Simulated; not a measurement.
# Calculations on C$_{2}$H$_{3}$FN

## 1. Relaxation

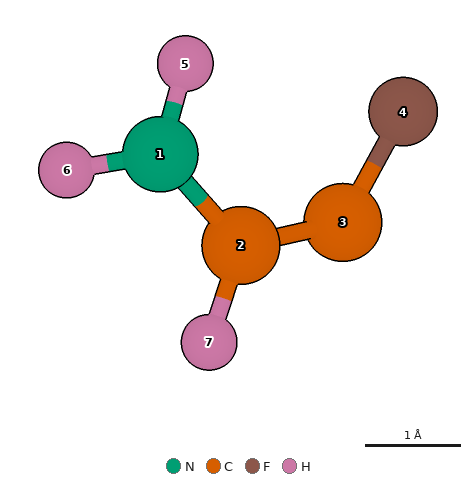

Starting structure of C2H3FN (multiplicity 2). A ball-and-stick model, seen from a free direction.

The run was meant to prepare an end point of a later path (torsion) calculation, from a guessed geometry; whether the relaxed structure still is that end point isn't judged here.

Method: UKS B3LYP-D4/def2-SVP.

Input file:
```yaml
crystal:
  periodic: [false, false, false]
  atoms:
    - { symbol: "N", position_ang: [-0.45454, 0.85908, -0.22262] }
    - { symbol: C, position_ang: [0.53675, 0.03494, 0.31957] }
    - { symbol: C, position_ang: [0.68374, -1.25395, 0.08999] }
    - { symbol: F, position_ang: [0.09433, -1.98787, -0.85972] }
    - { symbol: H, position_ang: [-1.10588, 0.37679, -0.82721] }
    - { symbol: H, position_ang: [-0.91808, 1.46537, 0.43952] }
    - { symbol: H, position_ang: [1.16368, 0.50564, 1.06047] }
magnetization:
  spin_polarized: true
  initial_magnetization: 1
basis:
  gaussian: { orbitals: def2-SVP }
hamiltonian:
  xc: b3lyp
  dispersion: d4
relax:
  f_tol: 0.015
  max_steps: 40
```

Command:
```bash
dft run input.yaml --threads 1 --pin off --max-ram 2048MiB --backend cpu --events-out ev --progress --plain --runs-dir out
```

Question: Predict the outcome.

Answer: The largest moves after the best rigid fit, 0.027 Å, are those of C2, C3 and H7. Largest moves by element: C 0.027 Å, H 0.027 Å, N 0.021 Å, F 0.019 Å. Some distances before and after: C2–C3 1.317 → 1.335 Å, C2–H7 1.079 → 1.093 Å, C3–F4 1.337 → 1.323 Å, N1–H5 1.011 → 1.017 Å. Bond angles that change, for instance: H5–N1–H6 112.5° → 110.3°. After 6 geometry steps the energy has fallen by 0.034 eV. Largest force component: 1.5 eV/Å at the start, 0.01 eV/Å at the end.

History of the run:

| step | E − E(0), eV | largest force component, eV/Å |
| --- | --- | --- |
| 0 | 0.0000 | 1.4763 |
| 1 | -0.0281 | 0.2129 |
| 2 | -0.0328 | 0.0905 |
| 3 | -0.0338 | 0.0486 |
| 4 | -0.0342 | 0.0376 |
| 5 | -0.0343 | 0.0375 |
| 6 | -0.0343 | 0.0100 |

The structure at the end:

```xyz
7

N    -0.4455    0.8708   -0.2382
C     0.5210    0.0351    0.3412
C     0.7021   -1.2594    0.0705
F     0.0816   -1.9827   -0.8473
H    -1.1101    0.3788   -0.8298
H    -0.9377    1.4565    0.4332
H     1.1887    0.5009    1.0705
```

## 2. Relaxation

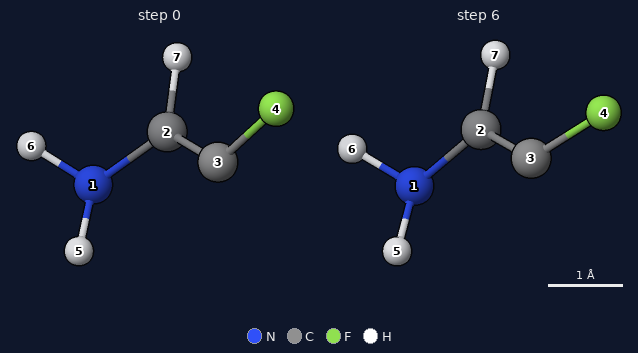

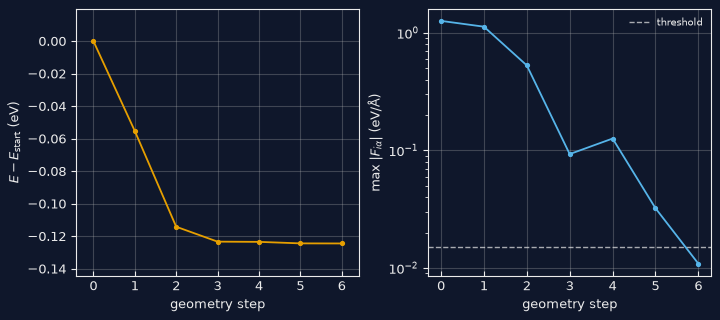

First and last geometry of a relaxation of C$_{2}$H$_{3}$FN (multiplicity 2), with the history of the run. The picture is a ball-and-stick view, seen from a free direction.

The run was meant to prepare an end point of a later path (torsion) calculation, from a guessed geometry; whether the relaxed structure still is that end point isn't judged here.

Computed with an electronic-structure code, UKS B3LYP-D4/def2-SVP. Set-up: collinear spin; force threshold 0.015 eV/Å; at most 40 steps.

What do the curves and the structures tell?

It converged. The largest move after the best rigid fit is that of F4, 0.15 Å. By element the largest moves are F 0.15 Å, C 0.13 Å, H 0.09 Å, N 0.04 Å. Some distances before and after: C2–H7 1.079 → 1.100 Å, C3–F4 1.337 → 1.316 Å, C2–C3 1.317 → 1.332 Å, N1–H5 1.011 → 1.017 Å. Among the angles between lasting bonds that change: H5–N1–H6 112.5° → 110.3°. Over 6 geometry steps the energy falls by 0.124 eV. Largest force component: 1.3 eV/Å at the start, 0.011 eV/Å at the end. Cost: 48 s on 1 thread of Arm Neoverse N1, with other jobs on the host, peak memory 0.17 GiB.

## 3. Path

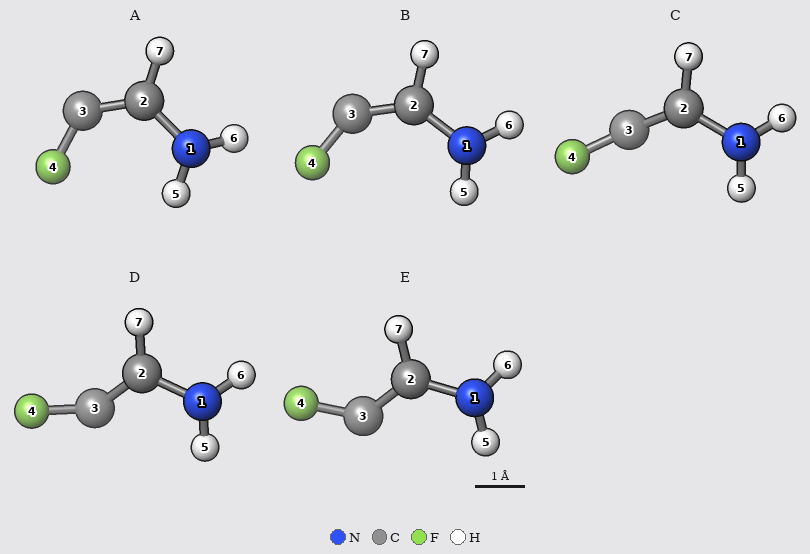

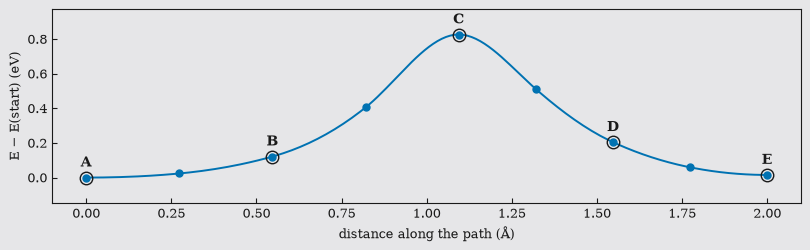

A search for the minimum-energy path of C2H3FN (multiplicity 2) by the nudged elastic band. Images are numbered from 0 (start) to 8 (end). Frames A to E are images 0, 2, 4, 6, 8. A ball-and-stick model, seen face on.

All numbers below come from UKS B3LYP-D4/def2-SVP. Set-up: 7 movable images; climbing image; force threshold 0.05 eV/Å; iteration limit 46; starting path through a guess of the saddle point.

Read off the barrier and say what moves.

Forward barrier 0.83 eV, backward barrier 0.81 eV, with image 4 at the top; the reaction energy is +0.02 eV. The motion is a rotation about the C2–C3 bond by about 165°. No bond forms or breaks between the ends. Bond angles that change up to the highest image, for instance: C2–C3–F4 127.4° → 154.5°, N1–C2–H7 116.3° → 112.2°. The band converged in 14 iterations. The largest component of the band force went from 7.9 to 0.012 eV/Å. The climbing image converged on the top of the path. Its vibrational analysis gives one imaginary mode (673i cm⁻¹), as a transition state must have.
